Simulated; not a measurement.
# MoS2 monolayer (2H): phonon inputs changed

Aim: a phonon run on MoS2 monolayer (2H) at the usual settings, then tests of other inputs against it.

Method: DFT PBEsol, scalar-relativistic, plane waves, PAW.

## (1) Starting point

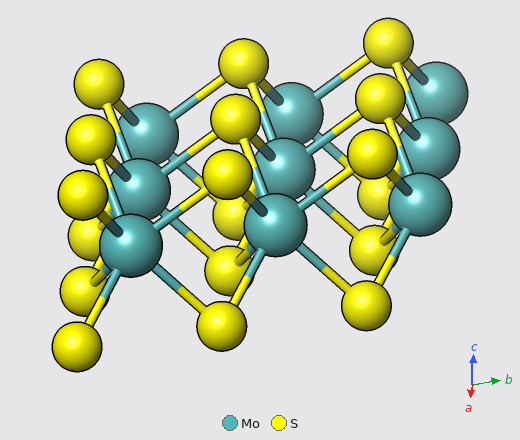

The cell as given, slightly off an axis (molybdenum teal, sulfur yellow). 3×3×1 cells are drawn.

The cell holds 3 atoms: 1 Mo and 2 S. Cell: a = 3.140 Å, b = 3.140 Å, c = 30.000 Å, α = 90.0°, β = 90.0°, γ = 120.0°. Vacuum lies along c.

## (2) The dispersion

The cell comes from relaxations at this level that are not shown. Stability and thermal properties need the whole zone. Linear response on a 6×6×1 q mesh gives force constants as far as a supercell of that size would.

input.yaml

```yaml
crystal:
  lattice:
    - [3.1404959699, 0.0, 0.0]
    - [-1.5702479849, 2.7197492904, 0.0]
    - [0.0, 0.0, 30.0]
  atoms:
    - { symbol: Mo, position: [0.3333333333, 0.6666666667, 0.3333333333] }
    - { symbol: S, position: [0.6666666667, 0.3333333333, 0.3852798274] }
    - { symbol: S, position: [0.6666666667, 0.3333333333, 0.2813868392] }
  periodic: [true, true, false]
kpoints:
  mp_grid: { grid: [12, 12, 1] }
hamiltonian:
  xc: pbesol
scf:
  occupations: { method: fixed }
output:
  eigenvalues: true
phonons:
  method: dfpt
  dielectric: true
  raman: true
  qmesh: [6, 6, 1]
  temperatures: { t_max: 1000, t_step: 50 }
  qpath:
    path:
      - [0.0, 0.0, 0.0]
      - [0.5, 0.0, 0.0]
      - [0.33333333, 0.33333333, 0.0]
      - [0.0, 0.0, 0.0]
    npoints: 10
  isolated: true
```

On the command line:

```bash
> dft run input.yaml --threads 8 --pin off --max-ram 14336MiB --backend cpu --events-out ev --progress --plain --runs-dir out
```

Numbers of over 12 decimals in the logs are rounded to 6 here.

Output:

```text
Warning: phonons: the dynamical matrix that this run interpolates holds no multipole term above the dipole-dipole one, and a site of this crystal is no centre of inversion, so its interpolated transverse optical and acoustic branches and sound speeds can stay off near Gamma, and the density of states and the thermodynamics with them. What a run solves at a wave vector of phonons.qpoints, Gamma apart, where the deck admits one, is free of this, and under fd what a larger phonons.supercell samples
Warning: phonons.dielectric: true without phonons.rigid_motions: the static dielectric tensor ε⁰ will be withheld (ε∞, Z* and the rows of modes are given); for a crystal or a slab, whose only rigid motions are the translations, set phonons.rigid_motions: translations
Engine: dft, aarch64-unknown-linux-gnu
Pseudopotentials: kind: paw
Pseudopotential: Mo, paw, valence charge 14, recommended cutoff 420 eV (normal), Mo.paw
Pseudopotential: S, paw, valence charge 6, recommended cutoff 420 eV (normal), S.paw
Functional definition: PBEsol
  exchange = pbesol_x
  correlation = pbesol_c
Crystal: 3 atoms, lattice volume = 256.241 Å³
Basis set: ecut = 420 eV, 4961 PW (Γ), exchange–correlation on 48×48×432 points (8 copies of the dense FFT grid, shifted against one another)
Bands: 17, of which v1, the nominal top of the filled ones, is band 13 counted from 1 (12 counted from 0)
Symmetry: 12 space group operations
k-points: 43 of 144 (irreducible under 2 space group operations, time reversal used)
Non-local potential: Mo, projectors of the file, l = 0: 3, l = 1: 2, l = 2: 2, l = 3: 1
Non-local potential: S, projectors of the file, l = 0: 2, l = 1: 2, l = 2: 2
PAW form: soft (Blöchl's): semilocal exchange-correlation on the pseudo side does not see the compensation charge
PAW frozen core: Mo, regenerated for the run's functional, and the local potential with it (the file was generated under x = pbe(κ = 0.804, μ = 0.219515), c = pbe(β = 0.066725))
PAW frozen core: S, regenerated for the run's functional, and the local potential with it (the file was generated under x = pbe(κ = 0.804, μ = 0.219515), c = pbe(β = 0.066725))
PAW one-centre angular grid: Mo, 590 points (default); XC on 64 Gauss nodes
PAW one-centre angular grid: S, 110 points (default); XC on 64 Gauss nodes
Initial density: superposition of atomic densities (neutral atoms: chi_scale 0, normalization atom), corrected by the library's trained network
Initial wavefunctions: pseudopotential atomic-orbital guess
Functional: x = pbesol(κ = 0.804, μ = 0.123457), c = pbesol(β = 0.046)
SCF iter   1: F=—  HF=-6670.138518 eV  |F-HF|=—  |Δ(HF+E_count)|=         —  Δρ=3.34e-3  dr2=3.74e-2  ethr=1.77e-3  ⟨swp⟩=8.0  Hψ=5112  notcnv=0  defer=79
preconditioner: auto → none  [insulator: Δε(μ)=1.804 eV  Ē_g=8.187 eV  n_scr=16 (ndim 8)  ℏωp=9.8 eV  f_vac=0.766  ε∞_Penn≈2.4]
SCF iter   2: F=—  HF=-6670.160352 eV  |F-HF|=—  |Δ(HF+E_count)|=   2.18e-2  Δρ=4.39e-3  dr2=1.49e-1  ethr=1.44e-4  ⟨swp⟩=4.7  Hψ=2184  notcnv=0  defer=86
SCF iter   3: F=—  HF=-6670.140948 eV  |F-HF|=—  |Δ(HF+E_count)|=   1.94e-2  Δρ=1.34e-3  dr2=5.64e-3  ethr=1.44e-4  ⟨swp⟩=3.9  Hψ=1380  notcnv=0  defer=86
SCF iter   4: F=—  HF=-6670.142019 eV  |F-HF|=—  |Δ(HF+E_count)|=   1.07e-3  Δρ=3.37e-4  dr2=8.84e-5  ethr=2.17e-5  ⟨swp⟩=3.5  Hψ=1566  notcnv=0  defer=86
SCF iter   5: F=—  HF=-6670.142176 eV  |F-HF|=—  |Δ(HF+E_count)|=   1.57e-4  Δρ=6.16e-5  dr2=1.07e-5  ethr=3.40e-7  ⟨swp⟩=3.7  Hψ=1913  notcnv=0  defer=86
SCF iter   6: F=—  HF=-6670.142179 eV  |F-HF|=—  |Δ(HF+E_count)|=   2.55e-6  Δρ=1.14e-5  dr2=1.91e-7  ethr=4.11e-8  ⟨swp⟩=2.8  Hψ=1294  notcnv=0  defer=86
SCF iter   7: F=—  HF=-6670.142174 eV  |F-HF|=—  |Δ(HF+E_count)|=   4.78e-6  Δρ=2.70e-6  dr2=6.54e-9  ethr=7.36e-10  ⟨swp⟩=3.7  Hψ=1900  notcnv=0  defer=86
SCF iter   8: F=—  HF=-6670.142174 eV  |F-HF|=—  |Δ(HF+E_count)|=   3.93e-8  Δρ=5.28e-7  dr2=6.63e-10  ethr=2.51e-11  ⟨swp⟩=3.5  Hψ=1729  notcnv=0  defer=85
SCF iter   9: F=-6670.142174 eV  HF=-6670.142174 eV  |F-HF|=4.53e-10  |Δ(HF+E_count)|=   5.00e-9  Δρ=1.12e-7  dr2=3.62e-11  ethr=1.00e-12  ⟨swp⟩=19.8  Hψ=8587  notcnv=0
SCF 1 converged in 9 iterations: F = -6670.142174 eV  dr2 = 3.62e-11
  greatest PAW one-centre occupation: 0.999 electrons in one spin orbital (limit 2), on the Mo atom at site 0 (counted from 0), in its partial waves of l = 0
DFPT response loops at Γ: preconditioner auto → none (the input reference at scf.mixing.eps_inf says where Resta's filter doesn't serve); β = 0.50; Broyden in place of MSR1
── the response to a field inside a basis, on 18×18×2 k-points: an SCF that follows is theirs, and a resumed run solves both again ──
Bands: 14, of which v1, the nominal top of the filled ones, is band 13 counted from 1 (12 counted from 0)
k-points: 90
Initial density: handed on by an earlier stage of this run
Initial wavefunctions: pseudopotential atomic-orbital guess (no wavefunctions were taken with the density)
Eigensolver: Dense (90 Hₖ)
SCF iter   1: F=—  HF=-6670.135570 eV  |F-HF|=—  |Δ(HF+E_count)|=         —  Δρ=8.58e-5  dr2=3.69e-6  ethr=1.00e-1
preconditioner: auto → none  [insulator: Δε(μ)=1.838 eV  Ē_g=7.318 eV  n_scr=16 (ndim 8)  ℏωp=9.8 eV  f_vac=0.767  ε∞_Penn≈2.8]
SCF iter   2: F=—  HF=-6670.135571 eV  |F-HF|=—  |Δ(HF+E_count)|=   1.43e-6  Δρ=4.21e-5  dr2=1.02e-6  ethr=1.42e-8
SCF iter   3: F=—  HF=-6670.135573 eV  |F-HF|=—  |Δ(HF+E_count)|=   1.80e-6  Δρ=3.32e-5  dr2=9.22e-6  ethr=3.93e-9  recentre
SCF iter   4: F=—  HF=-6670.135571 eV  |F-HF|=—  |Δ(HF+E_count)|=   1.28e-6  Δρ=2.34e-6  dr2=6.04e-9  ethr=3.93e-9
SCF iter   5: F=—  HF=-6670.135571 eV  |F-HF|=—  |Δ(HF+E_count)|=  6.07e-10  Δρ=3.06e-7  dr2=1.83e-10  ethr=2.32e-11
SCF iter   6: F=-6670.135571 eV  HF=-6670.135571 eV  |F-HF|=9.09e-12  |Δ(HF+E_count)|=  1.64e-11  Δρ=6.80e-8  dr2=1.80e-11  ethr=1.00e-12
SCF 1 converged in 6 iterations: F = -6670.135571 eV  dr2 = 1.80e-11
DFPT response loops at Γ: mixed as the last ones told, above
DFPT response loops at Γ: mixed as the last ones told, above
NSCF: frozen V_eff on 19 k-points
NSCF: frozen V_eff on 156 k-points
DFPT response loops at q = (0, 0.166667, 0) (fractional): mixed as the last ones told, above
NSCF: frozen V_eff on 156 k-points
DFPT response loops at q = (0, 0.333333, 0) (fractional): mixed as the last ones told, above
NSCF: frozen V_eff on 86 k-points
DFPT response loops at q = (0, -0.5, 0) (fractional): mixed as the last ones told, above
NSCF: frozen V_eff on 288 k-points
DFPT response loops at q = (0.166667, 0.166667, 0) (fractional): mixed as the last ones told, above
NSCF: frozen V_eff on 288 k-points
DFPT response loops at q = (0.166667, 0.333333, 0) (fractional): mixed as the last ones told, above
NSCF: frozen V_eff on 156 k-points
DFPT response loops at q = (0.333333, 0.333333, 0) (fractional): mixed as the last ones told, above
SCF converged after 9 iterations
Free energy (F): -6670.142174 eV
Harris-Foulkes:  -6670.142174 eV  (|F-HF|=4.53e-10)
Internal energy: -6670.142174 eV  (E = F + TS)
E sigma→0 (E₀):  -6670.142174 eV
Fermi energy:    -5.968588 eV
--- Per-component energies (eV) ---
  E_band       = -576.735697
  E_kinetic    = 656.640080
  E_local      = -45293.666769  (includes V_loc(G=0)·N_el)
  E_nonlocal   = 201.396909
  E_hartree    = 22209.083992
  E_xc         = -375.678537
  E_vxc        = -404.535758  (∫ρ·V_xc dr)
  E_paw        = -4311.919334  (= ΣΔE_a)
  E_vpaw       = -154.738829  (= ΣTr[D̂ρ^β])
  E_aug_tail   = 0.000032  (compensation charges beyond the density's cutoff)
  E_ewald      = 20243.668256
  E_core_change = 0.333198  (= ΣΔE_core)
  E_smearing   = -0.000000  (= −TS)
  E_closure    = 0.000000  (closes the sum)
  Σ components = -6670.142174   (vs F -6670.142174, Δ=0.00e0)
--- Band table (eV; the first three rows and the last of 43) ---
  k-point 0: bands = [... 9 lower, -7.8161, -7.4269, -7.4269, -6.0406, -3.0715, -3.0715, -2.7949, -2.7949]
  k-point 1: bands = [... 9 lower, -8.2929, -7.5998, -7.1150, -6.0835, -3.2189, -3.1069, -2.9204, -2.8818]
  k-point 2: bands = [... 9 lower, -8.1509, -8.0052, -7.0303, -6.3011, -3.6042, -3.2856, -3.2093, -2.4506]
  k-point 42: bands = [... 9 lower, -9.2861, -8.9547, -7.5992, -6.4850, -3.6960, -2.9767, -2.8226, -1.1739]
--- Phonons (Γ-DFPT): 4 representative perturbations + reference, on 43 of 144 k-points (Σ response iterations 20) ---
  k mesh reduced under 2 symmetry operations, with k and −k counted as one. Each operation leaves every solved perturbation unchanged. A smaller set is not considered because the run solves the response to a homogeneous field
  ASR residual: 3.582e-5 → 0.000e0 eV/Å²; symmetrization residual: 3.538e-5 eV/Å²
  ASR residual per site (eV/Å²): 3.58e-5 1.81e-5 1.81e-5
  Γ frequencies (cm⁻¹): 0.00 0.00 0.00 285.69 285.69 386.45 386.45 406.71 472.22
  ε∞ (high-frequency dielectric tensor):
        3.833257    -0.000000    -0.000000
       -0.000000     3.833257    -0.000000
       -0.000000    -0.000000     1.170098
  α∞ (the layer's polarisability for a field applied outside it; Å, Gaussian; ε∞ is over the cell's 30.000 Å):
        6.763904    -0.000000    -0.000000
       -0.000000     6.763904    -0.000000
       -0.000000    -0.000000     0.406080
  ε⁰ (static dielectric tensor): not given — the deck does not say what the cell's rigid motions are, and on a molecule in a box or a wire the rigid rotations would enter the sum over the modes at Γ. For a crystal or a slab, whose only rigid motions are the translations, set phonons.rigid_motions: translations.
  Born effective charges Z* (e; rows j = field, columns β = displacement):
    site 0:
        -1.13182    0.00000    0.00000
        -0.00000   -1.13182   -0.00000
         0.00000   -0.00000   -0.08091
    site 1:
         0.56591   -0.00000   -0.00000
        -0.00000    0.56591   -0.00000
        -0.00000   -0.00000    0.04046
    site 2:
         0.56591    0.00000    0.00000
         0.00000    0.56591    0.00000
        -0.00000    0.00000    0.04046
  Z* charge neutrality: 1.161e-3 e pre-enforcement
  solved inside a basis spanned on kpoints, on 18×18×2 k-points transformed towards the longest dipole: ε∞ is read to err by 1.2e-2, Z* by 1.5e-2 e (field_mesh: kpoints solves on kpoints); Z* is corrected for what the basis lacks
  Raman tensors (in the event stream and the table raman_tensors.tsv): an entry may err by 3.7e-2 Å², one of the second-order susceptibility by 1.0e-2 pm/V (basis, points and sum rule); their sum over the sites missed zero by 8.561e-5 Å² ahead of its enforcement
  optical modes at Γ without the LO–TO term, one row a degenerate level:
      ω (cm⁻¹)  modes    IR ((D/Å)²/amu)  static Raman (Å⁴/amu)  depolarisation
        285.69      2             0.0000                 0.0004           0.750
        386.45      2             1.5379               318.8948           0.750
        406.71      1             0.0000                88.5911           0.099
        472.22      1             0.0039                 0.0000               —
--- Phonons (arbitrary-q DFPT): 7 irreducible q on the 6×6×1 mesh ---
  q = [0.0000, 0.0000, 0.0000] (star 1, of the zone-centre solve; hermiticity 1.12e-6, symmetrization 5.62e-7): -0.00 0.00 0.00 285.69 285.69 386.45 386.45 406.71 472.22
  q = [0.0000, 0.1667, 0.0000] (star 6, 6 solved perturbations on 78 of 144 k-point pairs; hermiticity 4.26e-7, symmetrization 6.26e-10): 45.76 81.30 129.74 292.30 307.97 372.14 383.10 410.47 450.06
  q = [0.0000, 0.3333, 0.0000] (star 6, 6 solved perturbations on 78 of 144 k-point pairs; hermiticity 3.31e-7, symmetrization 8.17e-10): 128.84 137.88 213.77 302.55 334.96 353.43 373.51 405.18 411.53
  q = [0.0000, -0.5000, 0.0000] (star 3, 6 solved perturbations on 43 of 144 k-point pairs; hermiticity 1.42e-7, symmetrization 1.15e-9): 156.50 171.95 235.92 306.98 334.38 353.62 368.04 388.51 409.72
  q = [0.1667, 0.1667, 0.0000] (star 6, 4 solved perturbations in 444 linear systems a pass and spin channel, the states on 144 of 144 k-point pairs; hermiticity 3.48e-7, symmetrization 3.97e-10): 105.24 141.98 188.02 303.79 328.82 353.37 380.23 409.70 416.34
  q = [0.1667, 0.3333, 0.0000] (star 12, 6 solved perturbations on 144 of 144 k-point pairs: no pair is spared here; hermiticity 1.89e-7, symmetrization 4.00e-10): 163.98 179.03 220.95 317.80 333.92 346.55 376.56 385.92 403.93
  q = [0.3333, 0.3333, 0.0000] (star 2, 4 solved perturbations in 218 linear systems a pass and spin channel, the states on 78 of 144 k-point pairs; hermiticity 5.37e-7, symmetrization 1.26e-8): 179.85 186.09 235.10 323.69 336.20 336.45 376.67 383.49 395.63
  sum rule: each row above includes the acoustic sum rule's correction from the zone centre's row sums; it moved no ω² by more than (0.39 cm⁻¹)²
  mesh force constants: q→R imaginary residual 7.64e-19; ASR residual 3.582e-5 → 0.000e0 eV/Å²; symmetrization residual 2.487e-14 eV/Å²
  interpolated dispersion: 31 rows × 9 modes
  density of states and harmonic sums: on the 24×24×1 q-mesh, interpolated from the force constants of a 6×6×1 supercell (with the dipole–dipole term)
  largest difference from the sums on the solved wave vectors: F 2.60e-2 eV, S 3.27e-5 and C_V 6.73e-6 eV/K
  zero-point energy: 0.164059 eV/cell   skipped modes (ω ≤ 0): 3   left out of the sums: 5.79e-4 of the cell's modes: C_V's classical limit lies that fraction below 3 k_B per atom; for a crystal, a wire or a layer, F and S can be off by more, and a phonons.interpolated_qmesh denser along its periods is the remedy for the sampling
```

Wall time 5.6 min (8 threads of Arm Neoverse V2, shared host); peak memory 3 GiB; 42 min of CPU time.

This step gave:

- gap on the k-mesh: 1.806 eV
- sum-rule residual before enforcement: 3.58e-5 eV/Å²
- miss of the charge sum rule: 0.001161 e
- estimated error of the dielectric tensor: 0.01206
- estimated error of the Born charges: 0.01506 e
- lowest frequency on the path: 0 cm⁻¹
- point group: -6m2
- highest frequency on the path or at a solved wavevector: 472.2 cm⁻¹
- mean frequency: 294.3 cm⁻¹
- area per atom: 2.847 Å²
- highest optical mode at the zone centre (no LO-TO term): 472.2 cm⁻¹
- lowest optical zone-centre mode: 285.7 cm⁻¹
- largest Born charge (third of the trace): -0.7815 e
- lowest mode on the q mesh (acoustic modes at Γ apart): 45.76 cm⁻¹
- zero-point energy per atom: 54.69 meV
- heat capacity at 300 K: 20.86 J/(mol atoms K)

Frequencies (cm⁻¹) solved at each irreducible wavevector; negative means imaginary. Frequencies by wavevector, by row:

| q in reciprocal lattice units | star | mode 1 | mode 2 | mode 3 | mode 4 | mode 5 | mode 6 | mode 7 | mode 8 | mode 9 |
| --- | --- | --- | --- | --- | --- | --- | --- | --- | --- | --- |
| 0 0 0 | 1 | 0 | 0 | 0 | 285.7 | 285.7 | 386.4 | 386.4 | 406.7 | 472.2 |
| 0 0.1667 0 | 6 | 45.8 | 81.3 | 129.7 | 292.3 | 308 | 372.1 | 383.1 | 410.5 | 450.1 |
| 0 0.3333 0 | 6 | 128.8 | 137.9 | 213.8 | 302.6 | 335 | 353.4 | 373.5 | 405.2 | 411.5 |
| 0 -0.5 0 | 3 | 156.5 | 171.9 | 235.9 | 307 | 334.4 | 353.6 | 368 | 388.5 | 409.7 |
| 0.1667 0.1667 0 | 6 | 105.2 | 142 | 188 | 303.8 | 328.8 | 353.4 | 380.2 | 409.7 | 416.3 |
| 0.1667 0.3333 0 | 12 | 164 | 179 | 220.9 | 317.8 | 333.9 | 346.6 | 376.6 | 385.9 | 403.9 |
| 0.3333 0.3333 0 | 2 | 179.8 | 186.1 | 235.1 | 323.7 | 336.2 | 336.4 | 376.7 | 383.5 | 395.6 |

Symmetry leaves 7 wavevectors to solve. The lowest mode among them, the acoustic zeros apart, lies at q = (0, 0.167, 0) and is real, 45.8 cm⁻¹.

(Continued in part 2 of 2.)

[Logs are printed without paths, hosts, clocks, repeated set-up lines and the standing remarks that a program may print on its own settings, such as how far it seeks lower states.]

[Hosts, paths, dates, database ids (printed as entryN), source tags and the programs' standing remarks are cut or masked in the printed files.]
